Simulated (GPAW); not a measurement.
**Ballistic transport through a Sn chain with a Ti atom on top of one atom, from relaxation to T(E)**

How well does a Sn chain with a Ti atom on top of one atom conduct once its atoms have relaxed, and how much do cheaper levels lose?

Method: GPAW LCAO, PAW setups; relaxation of the junction within the symmetry of its start, lead ends held, in the first sound run; inputs show where later runs differ, in GPAW 26.7.0.

## Step 1: The starting structure

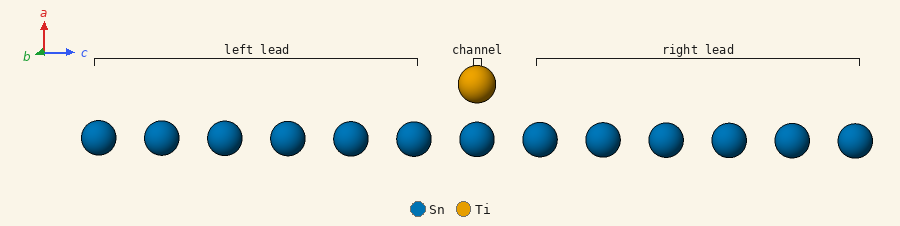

Start, viewed from the side, with the c axis across the page; tin blue, titanium orange.

The cell holds 14 atoms: 13 Sn and 1 Ti. Cell: a = 9.000 Å, b = 9.000 Å, c = 35.750 Å, α = 90.0°, β = 90.0°, γ = 90.0°. Regions: left lead, 6 atoms (6 Sn); channel, 2 atoms (1 Sn and 1 Ti); right lead, 6 atoms (6 Sn). Vacuum lies along a and b. The structure is stacked along c, and the current runs across the ab planes.

## Step 2: Relaxing the atoms

Transmission follows bond lengths closely, so the atoms between the held lead ends are relaxed first, within whatever symmetry the start has.

File run.py:

```python
import json
from ase import Atoms
from ase.constraints import FixAtoms
from ase.optimize import BFGS
from gpaw import GPAW, FermiDirac

device = Atoms(
    ['Sn', 'Sn', 'Sn', 'Sn', 'Sn', 'Sn', 'Sn', 'Ti', 'Sn', 'Sn', 'Sn', 'Sn', 'Sn', 'Sn'],
    positions=[
        [4.50000, 4.50000, 1.37500],
        [4.50000, 4.50000, 4.12500],
        [4.50000, 4.50000, 6.87500],
        [4.50000, 4.50000, 9.62500],
        [4.50000, 4.50000, 12.37500],
        [4.50000, 4.50000, 15.12500],
        [4.50000, 4.50000, 17.87500],
        [6.88720, 4.50000, 17.87500],
        [4.50000, 4.50000, 20.62500],
        [4.50000, 4.50000, 23.37500],
        [4.50000, 4.50000, 26.12500],
        [4.50000, 4.50000, 28.87500],
        [4.50000, 4.50000, 31.62500],
        [4.50000, 4.50000, 34.37500]],
    cell=[[9.0, 0.0, 0.0], [0.0, 9.0, 0.0], [0.0, 0.0, 35.75]],
    pbc=True)

device.set_constraint(FixAtoms([0, 1, 2, 3, 4, 9, 10, 11, 12, 13]))
device.calc = GPAW(mode='lcao', basis='dzp', xc='PBE', h=0.18,
                   kpts={'size': (1, 1, 2), 'gamma': True},
                   symmetry={'tolerance': 1e-3, 'extra_ids': [1, 1, 1, 1, 1, 0, 0, 0, 0, 1, 1, 1, 1, 1]},
                   occupations=FermiDirac(0.1), maxiter=250,
                   mixer=dict(beta=0.1, nmaxold=8, weight=100.0),
                   convergence=dict(density=0.0001), txt='relax.txt')
path = []
opt = BFGS(device, maxstep=0.15)
opt.attach(lambda: path.append((device.get_potential_energy(), device.positions.tolist(), device.get_forces().tolist())))
relaxed = bool(opt.run(fmax=0.05, steps=50))
json.dump(dict(relaxed=relaxed, path=path, positions=device.positions.tolist(), moments=device.get_magnetic_moments().tolist(),
               forces=device.get_forces(apply_constraint=False).tolist()), open('result.json', 'w'))
```

The run is started by

```sh
OMP_NUM_THREADS=1 OPENBLAS_NUM_THREADS=1 python run.py
```

What it wrote:

```text
Step          Energy          fmax
BFGS:    0      -32.492782        2.903917
BFGS:    1      -32.637301        1.890776
BFGS:    2      -32.760793        0.782504
BFGS:    3      -32.802659        0.716837
BFGS:    4      -32.859535        1.206974
BFGS:    5      -32.974609        1.729432
BFGS:    6      -33.101826        1.965665
BFGS:    7      -33.237475        2.078695
BFGS:    8      -33.366140        2.093565
BFGS:    9      -33.474526        2.048292
BFGS:   10      -33.553753        1.981040
BFGS:   11      -33.626032        1.933410
BFGS:   12      -33.890852        1.884625
BFGS:   13      -34.181511        1.856749
BFGS:   14      -34.476724        1.720763
BFGS:   15      -34.733431        0.947096
BFGS:   16      -34.814605        0.618404
BFGS:   17      -34.846707        0.392019
BFGS:   18      -34.849224        0.402889
BFGS:   19      -34.852658        0.410603
BFGS:   20      -34.862597        0.393164
BFGS:   21      -34.874954        0.319865
BFGS:   22      -34.888599        0.117625
BFGS:   23      -34.892841        0.041937
```

The job ended after 18 min (1 thread of Arm Neoverse V2, shared host; peak memory 1.6 GiB).

Step by step (22 of 24):

```
step  energy less that of the first step (eV)  largest force (eV/Å)
   1                                   0.0000                2.9039
   2                                  -0.1349                1.8908
   3                                  -0.2446                0.7825
   4                                  -0.2797                0.7168
   5                                  -0.3288                1.2070
   6                                  -0.4327                1.7294
   8                                  -0.6896                2.0787
   9                                  -0.8292                2.0936
  10                                  -0.9574                2.0483
  11                                  -1.0573                1.9810
  12                                  -1.1429                1.9334
  13                                  -1.4437                1.8846
  14                                  -1.7672                1.8567
  15                                  -2.0824                1.7208
  16                                  -2.3404                0.9471
  17                                  -2.4117                0.6184
  19                                  -2.4483                0.4029
  20                                  -2.4517                0.4106
  21                                  -2.4623                0.3932
  22                                  -2.4763                0.3199
  23                                  -2.4942                0.1176
  24                                  -2.5019                0.0419
```

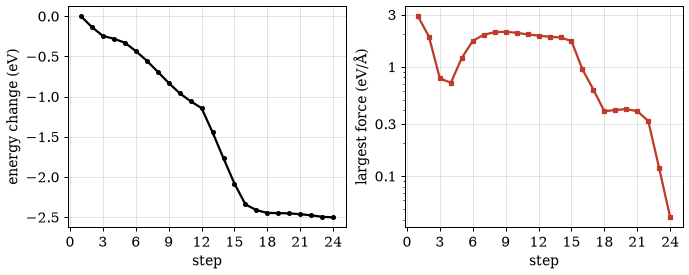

Energy and largest force along the relaxation.

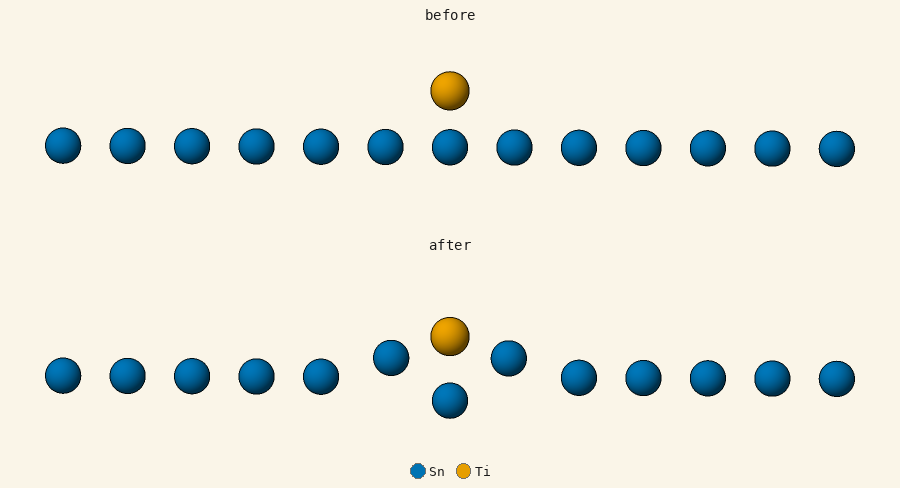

Before and after, at one scale.

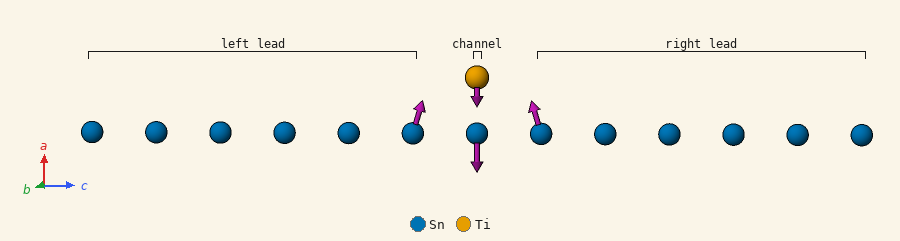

Displacements in the relaxation, exaggerated; the longest in the cell stands for 0.99 Å.

The atoms that moved most (Å):

```
atom      dx     dy      dz  length
 Sn7  -0.989  0.000   0.000   0.989
 Sn9   0.809  0.000  -0.241   0.844
 Sn6   0.809  0.000   0.241   0.844
 Ti8  -0.663  0.000   0.000   0.663
```

The relaxation lowered the energy of the cell by 2.50 eV (energies extrapolated to zero smearing; the optimiser's log prints free energies). The largest force left on a free atom is 0.042 eV/Å.

## Step 3: GPAW, dzp

Localised orbitals split the wire into layers that couple to their neighbours alone, which is what the Green's function method needs; double zeta with polarisation is the usual level for numbers.

This step: GPAW LCAO, PAW setups; Landauer transmission from Green's functions with principal layers (ASE), zero bias (GPAW 26.7.0).

File run.py:

```python
import json
import numpy as np
from ase import Atoms
from ase.transport.calculators import TransportCalculator
from gpaw import GPAW, FermiDirac
from gpaw.lcao.tools import get_lcao_hamiltonian
from scipy.linalg import eigh

# The junction with lead layers at both ends, along the third cell vector
device = Atoms(
    ['Sn', 'Sn', 'Sn', 'Sn', 'Sn', 'Sn', 'Sn', 'Ti', 'Sn', 'Sn', 'Sn', 'Sn', 'Sn', 'Sn'],
    positions=[
        [4.50000, 4.50000, 1.37500],
        [4.50000, 4.50000, 4.12500],
        [4.50000, 4.50000, 6.87500],
        [4.50000, 4.50000, 9.62500],
        [4.50000, 4.50000, 12.37500],
        [5.30854, 4.50000, 15.36587],
        [3.51120, 4.50000, 17.87500],
        [6.22390, 4.50000, 17.87500],
        [5.30854, 4.50000, 20.38413],
        [4.50000, 4.50000, 23.37500],
        [4.50000, 4.50000, 26.12500],
        [4.50000, 4.50000, 28.87500],
        [4.50000, 4.50000, 31.62500],
        [4.50000, 4.50000, 34.37500]],
    cell=[[9.0, 0.0, 0.0], [0.0, 9.0, 0.0], [0.0, 0.0, 35.75]],
    pbc=True)

# One principal layer of the lead: the first 3 atoms of the device
lead = Atoms(
    ['Sn', 'Sn', 'Sn'],
    positions=[
        [4.50000, 4.50000, 1.37500],
        [4.50000, 4.50000, 4.12500],
        [4.50000, 4.50000, 6.87500]],
    cell=[[9.0, 0.0, 0.0], [0.0, 9.0, 0.0], [0.0, 0.0, 8.25]],
    pbc=True)

settings = dict(mode='lcao', basis='dzp', xc='PBE', h=0.2,
                occupations=FermiDirac(0.1), maxiter=250,
                mixer=dict(beta=0.1, nmaxold=8, weight=100.0),
                convergence=dict(density=0.0001))
energies = np.arange(-2, 2 + 1e-9, 0.025)
eta = 0.0001
n1, n2 = 1, 1
# k and -k transmit alike, so half of the mesh across the current serves
mesh = [(i, j) for i in range(n1) for j in range(n2) if (i, j) <= (-i % n1, -j % n2)]
weights = np.array([1 if (i, j) == (-i % n1, -j % n2) else 2 for i, j in mesh]) / (n1 * n2)

# [... helper functions left out ...]
fermi_lead = ground_state(lead, (1, 1, 14), 'lead.txt')
fermi_device = ground_state(device, (1, 1, 2), 'device.txt')
# [... loop over the mesh left out, but for ...]
        # Shift the lead onto the potential of the device's first layer
        shift = ((H[:, 0, 0] - H0[:, 0, 0]) / S0[0, 0]).real.mean()
# [...]
kT = 8.617333e-5 * 300
bias = [0.1, 0.2, 0.5, 1.0, 1.5, 2.0]
# [... integrals and printing left out ...]
```

What it wrote:

```text
basis functions: device 328, principal layer 69
Fermi level: lead -2.9469 eV, device -2.7558 eV; lead shifted by -0.0001 eV
largest coupling past the next layer 3.84e-07 eV, largest misfit of the first layer 0.064 eV
  E-E_F (eV)   T (one spin)  [channel counts left out]
    -2.000    1.0150e-01
    -1.975    1.0548e-01
    -1.950    1.0945e-01
    -1.925    1.1338e-01
    -1.900    1.1723e-01
    -1.875    1.2097e-01
    -1.850    1.2457e-01
    -1.825    1.2797e-01
    -1.800    1.3113e-01
    -1.775    1.3398e-01
    -1.750    1.3646e-01
    -1.725    1.3849e-01
    -1.700    1.3998e-01
    -1.675    1.4084e-01
    -1.650    1.4096e-01
    -1.625    1.4022e-01
[...]
1.825    1.0307e+00
     1.850    1.0203e+00
     1.875    9.9897e-01
     1.900    9.6586e-01
     1.925    9.2169e-01
     1.950    8.6989e-01
     1.975    8.1686e-01
     2.000    7.7069e-01
conductance at 300 K: 1.2453 G0 a cell; thermopower -0.2572 uV/K
current from the zero-bias T(E) at 0.1 V: 9.6415 uA
current from the zero-bias T(E) at 0.2 V: 19.242 uA
current from the zero-bias T(E) at 0.5 V: 47.321 uA
current from the zero-bias T(E) at 1.0 V: 96.711 uA
current from the zero-bias T(E) at 1.5 V: 161.02 uA
current from the zero-bias T(E) at 2.0 V: 215.39 uA
```

Run time: 59 s. Hardware: 1 thread; peak memory 1.2 GiB.

This step gave:

- conductance: 1.245 G₀
- largest coupling past the next principal layer: 3.84e-7 eV
- largest misfit of the first principal layer: 0.06423 eV
- shift that aligns the lead: -9.58e-5 eV
- basis functions of the junction: 328
- basis functions of a principal layer: 69
- transmission at the Fermi level (one spin): 1.248

One spin. Transmission, zone mean against energy, zero at the Fermi level:

```
energy (eV)  transmission, zone mean
    -2.0000                    0.101
    -1.7500                    0.136
    -1.5000                    0.119
    -1.2500                  0.00331
    -1.0000                    0.791
    -0.7500                     1.36
    -0.5000                     1.96
    -0.2500                     1.13
     0.0000                     1.25
     0.2500                     1.22
     0.5000                     1.35
     0.5500                     1.43
     0.7500                     2.27
     1.0000                     1.41
     1.2500                    0.961
     1.5000                    0.879
     1.7500                     1.02
     2.0000                    0.771
```

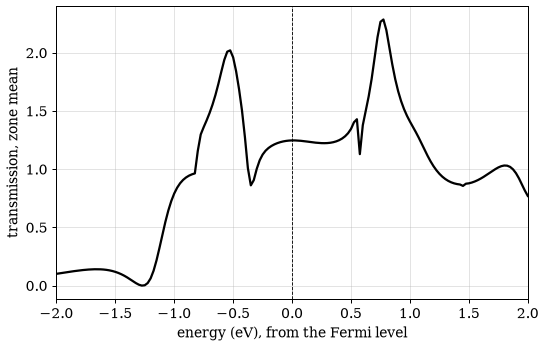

Transmission, zone mean, plotted against energy.

Not self-consistent under bias; the bias window is split evenly. The current through one cell, from the zero-bias transmission by bias:

```
bias (V)  current through one cell, from the zero-bias transmission (μA)
   0.100                                                            9.64
   0.200                                                            19.2
   0.500                                                            47.3
   1.000                                                            96.7
   1.500                                                             161
   2.000                                                             215
```

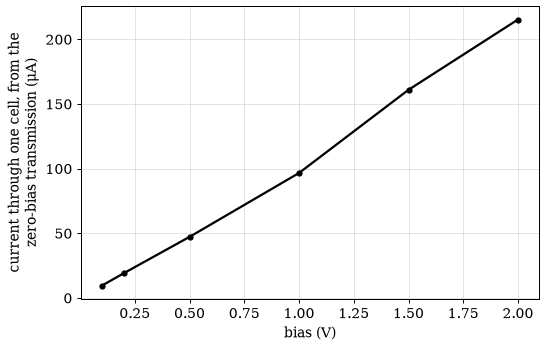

Current through one cell, from the zero-bias transmission, plotted against bias.

Table of transmission of the three most open eigenchannels by energy, zero at the Fermi level:

```
energy (eV)  channel 1  channel 2  channel 3
    -2.0000      0.101          0          0
    -1.7500      0.136          0          0
    -1.5000      0.119          0          0
    -1.2500    0.00331          0          0
    -1.0000      0.791          0          0
    -0.7500      0.951      0.388     0.0233
    -0.5000      0.935      0.897      0.129
    -0.2500      0.831      0.215     0.0801
     0.0000      0.902      0.234      0.112
     0.2500      0.886      0.258     0.0804
     0.5000      0.932      0.278      0.136
     0.7500      0.977      0.973      0.317
     1.0000      0.996      0.225      0.189
     1.2500      0.778      0.149     0.0345
     1.5000      0.619      0.216     0.0438
     1.7500      0.549      0.376     0.0910
     2.0000      0.519      0.172     0.0797
```

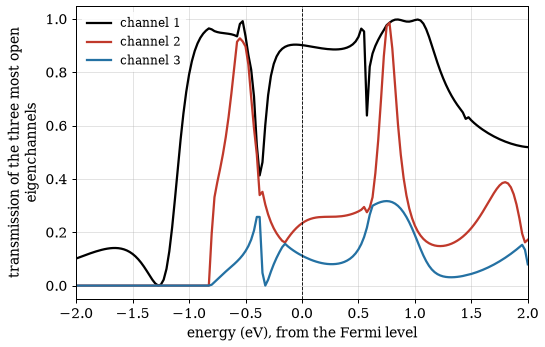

Transmission of the three most open eigenchannels against energy.

Couplings past the next layer reach 3.8e-7 eV, small enough to drop; the matrix elements of the cell's first layer differ from the bulk lead's by up to 0.064 eV. That layer keeps its own values in the calculation, and only beyond it is the lead taken as perfect. The Fermi levels of lead and junction count from different zeros of potential, one for each periodic cell; with both set to zero, the small remaining shift is what aligns them. By hand: G = 1.245 × 77.48 μS = 96.5 μS, a resistance of 10.4 kΩ; at 0.1 V a linear junction would pass 9.65 μA, and the integral over the bias window gives 9.64 μA.

## Step 4: Single-zeta polarised basis

The second zeta is dropped, the polarisation orbitals stay.

run.py: that of step 3 with these lines changed.

```diff
@@ -39,3 +39,3 @@
 
-settings = dict(mode='lcao', basis='dzp', xc='PBE', h=0.2,
+settings = dict(mode='lcao', basis='szp(dzp)', xc='PBE', h=0.2,
                 occupations=FermiDirac(0.1), maxiter=250,
```

What it wrote:

```text
basis functions: device 198, principal layer 42
Fermi level: lead -3.2113 eV, device -2.9611 eV; lead shifted by -0.0083 eV
largest coupling past the next layer 3.63e-07 eV, largest misfit of the first layer 0.066 eV
  E-E_F (eV)   T (one spin)  [channel counts left out]
    -2.000    1.1726e-01
    -1.975    1.2151e-01
    -1.950    1.2570e-01
    -1.925    1.2982e-01
    -1.900    1.3382e-01
    -1.875    1.3767e-01
    -1.850    1.4132e-01
    -1.825    1.4473e-01
    -1.800    1.4785e-01
    -1.775    1.5060e-01
    -1.750    1.5293e-01
    -1.725    1.5476e-01
    -1.700    1.5601e-01
    -1.675    1.5657e-01
    -1.650    1.5635e-01
    -1.625    1.5522e-01
[...]
1.825    9.9365e-01
     1.850    1.0003e+00
     1.875    9.9894e-01
     1.900    9.8727e-01
     1.925    9.6328e-01
     1.950    9.2587e-01
     1.975    8.7577e-01
     2.000    8.1669e-01
conductance at 300 K: 1.2366 G0 a cell; thermopower 0.02627 uV/K
current from the zero-bias T(E) at 0.1 V: 9.5738 uA
current from the zero-bias T(E) at 0.2 V: 19.103 uA
current from the zero-bias T(E) at 0.5 V: 46.889 uA
current from the zero-bias T(E) at 1.0 V: 97.543 uA
current from the zero-bias T(E) at 1.5 V: 158.34 uA
current from the zero-bias T(E) at 2.0 V: 211.37 uA
```

It took 40 s on 1 thread; peak memory 1.2 GiB.

This step gave:

```yaml
conductance: 1.237 G₀
largest_coupling_past_the_next_principal_layer: 3.63e-7 eV
largest_misfit_of_the_first_principal_layer: 0.06569 eV
shift_that_aligns_the_lead: -0.008266 eV
basis_functions_of_the_junction: 198
basis_functions_of_a_principal_layer: 42
transmission_at_the_fermi_level_one_spin: 1.239
```

One spin. The transmission, zone mean by energy, zero at the Fermi level:

```
energy (eV)  transmission, zone mean
    -2.0000                    0.117
    -1.7500                    0.153
    -1.5000                    0.131
    -1.2500                   2.9e-4
    -1.0000                    0.751
    -0.7500                     1.26
    -0.5000                     2.05
    -0.2500                     1.11
     0.0000                     1.24
     0.2500                     1.20
     0.5000                     1.29
     0.5750                     1.45
     0.7500                     2.19
     1.0000                     1.39
     1.2500                    0.966
     1.5000                    0.815
     1.7500                    0.946
     1.8500                     1.00
     2.0000                    0.817
```

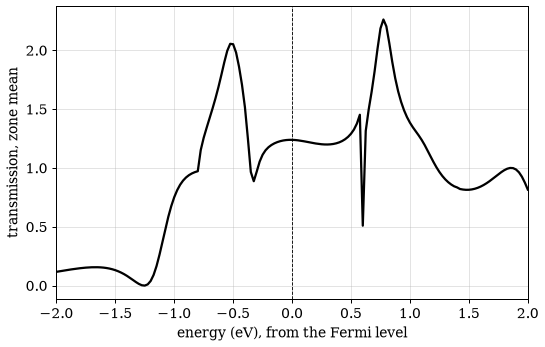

Transmission, zone mean against energy.

Not self-consistent under bias; the bias window is split evenly. The current through one cell, from the zero-bias transmission by bias:

```
bias (V)  current through one cell, from the zero-bias transmission (μA)
   0.100                                                            9.57
   0.200                                                            19.1
   0.500                                                            46.9
   1.000                                                            97.5
   1.500                                                             158
   2.000                                                             211
```

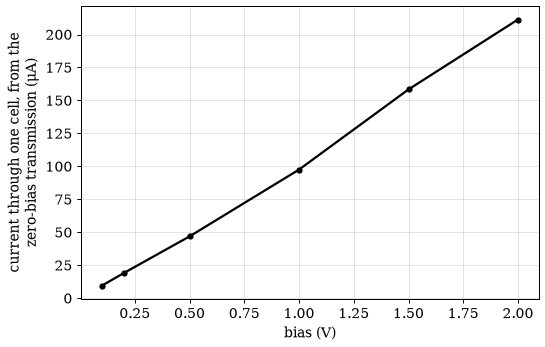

Current through one cell, from the zero-bias transmission against bias.

The transmission of the three most open eigenchannels by energy, zero at the Fermi level:

```
energy (eV)  channel 1  channel 2  channel 3
     -2.000      0.117          0          0
     -1.800      0.148          0          0
     -1.600      0.153          0          0
     -1.400     0.0823          0          0
     -1.200     0.0392          0          0
     -1.000      0.751          0          0
     -0.800      0.973     3.0e-6     3.0e-8
     -0.600      0.962      0.748     0.0813
     -0.400      0.715      0.570      0.231
     -0.200      0.849      0.201      0.126
      0.000      0.877      0.241      0.121
      0.200      0.864      0.260     0.0843
      0.400      0.873      0.257     0.0888
      0.600      0.277      0.230    0.00268
      0.800      0.989      0.930      0.285
      1.000      0.987      0.210      0.188
      1.200      0.882      0.130     0.0387
      1.400      0.667      0.151     0.0176
      1.600      0.565      0.246     0.0304
      1.800      0.512      0.410     0.0598
      2.000      0.480      0.228      0.109
```

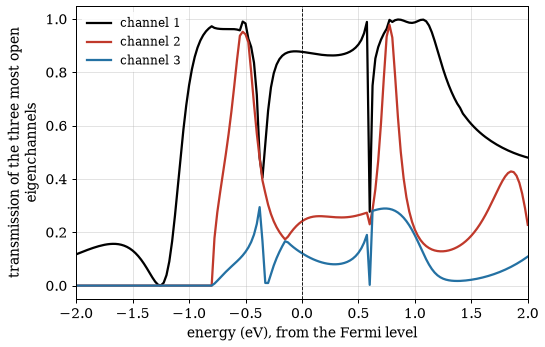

Transmission of the three most open eigenchannels, plotted against energy.

The conductance, 1.24 G₀, lies 0.7 % below that of the dzp run.

## Step 5: Minimal basis

One function for each valence shell of the setup, as for a first survey of a large system.

run.py: that of step 4 with these lines changed.

```diff
@@ -39,3 +39,3 @@
 
-settings = dict(mode='lcao', basis='szp(dzp)', xc='PBE', h=0.2,
+settings = dict(mode='lcao', basis='sz(dzp)', xc='PBE', h=0.2,
                 occupations=FermiDirac(0.1), maxiter=250,
```

What it wrote:

```text
basis functions: device 130, principal layer 27
Fermi level: lead -3.0929 eV, device -2.8685 eV; lead shifted by 0.0057 eV
largest coupling past the next layer 4.07e-07 eV, largest misfit of the first layer 0.082 eV
  E-E_F (eV)   T (one spin)  [channel counts left out]
    -2.000    9.7839e-02
    -1.975    1.0124e-01
    -1.950    1.0454e-01
[...]
1.975    8.3755e-01
     2.000    8.0295e-01
conductance at 300 K: 1.2529 G0 a cell; thermopower -0.8576 uV/K
current from the zero-bias T(E) at 0.1 V: 9.6988 uA
current from the zero-bias T(E) at 0.2 V: 19.344 uA
current from the zero-bias T(E) at 0.5 V: 47.145 uA
current from the zero-bias T(E) at 1.0 V: 99.519 uA
current from the zero-bias T(E) at 1.5 V: 161.73 uA
current from the zero-bias T(E) at 2.0 V: 214.91 uA
```

Elapsed: 31 s, on 1 thread; peak memory 1.1 GiB.

This step gave:

```yaml
conductance: 1.253 G₀
largest_coupling_past_the_next_principal_layer: 4.07e-7 eV
largest_misfit_of_the_first_principal_layer: 0.08163 eV
shift_that_aligns_the_lead: 0.005747 eV
basis_functions_of_the_junction: 130
basis_functions_of_a_principal_layer: 27
transmission_at_the_fermi_level_one_spin: 1.256
```

One spin. Transmission, zone mean against energy, zero at the Fermi level:

```
energy (eV)  transmission, zone mean
    -2.0000                   0.0978
    -1.7500                    0.123
    -1.5000                   0.0833
    -1.2500                   0.0462
    -1.0000                    0.883
    -0.7500                     1.37
    -0.5000                     2.03
    -0.2500                     1.00
     0.0000                     1.26
     0.2500                     1.25
     0.5000                     1.37
     0.7500                     2.18
     1.0000                     1.24
     1.2500                    0.994
     1.5000                    0.720
     1.7500                    0.782
     2.0000                    0.803
```

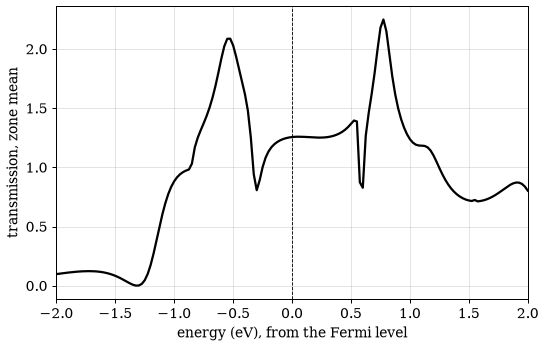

Transmission, zone mean against energy.

The conductance, 1.25 G₀, lies 0.6 % above that of the dzp run.

(Continued in part 2 of 2.)

[Logs are printed without paths, hosts, clocks, repeated set-up lines and the standing remarks that a program may print on its own settings, such as how far it seeks lower states.]

[Hosts, paths, dates, database ids (printed as entryN), source tags and the programs' standing remarks are cut or masked in the printed files.]
